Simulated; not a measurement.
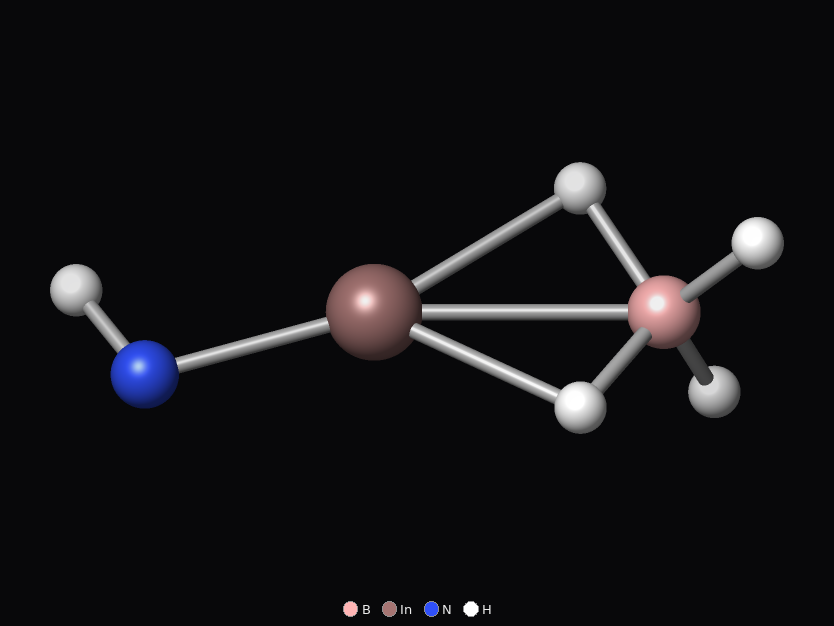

The geometry was computed by an optimisation with PBE0-D4/def2-TZVP. No frequency run is at hand to confirm it as a minimum. Properties computed with RKS PBE0-D4/def2-TZVPP, core potentials on In.

Computed properties:

The species is BH5InN.
- HOMO energy (Kohn–Sham orbital): −6.58 eV
- LUMO energy (Kohn–Sham orbital): −2.12 eV
- HOMO–LUMO gap: 4.47 eV
- dispersion correction: −9.5 kJ/mol

Cost: the PBE0-D4/def2-TZVPP run behind this (8 atoms in its input) took 2.7 s of wall time on 2 threads of Arm Neoverse V1. The host was shared, so the time is rough. The program was a development build.
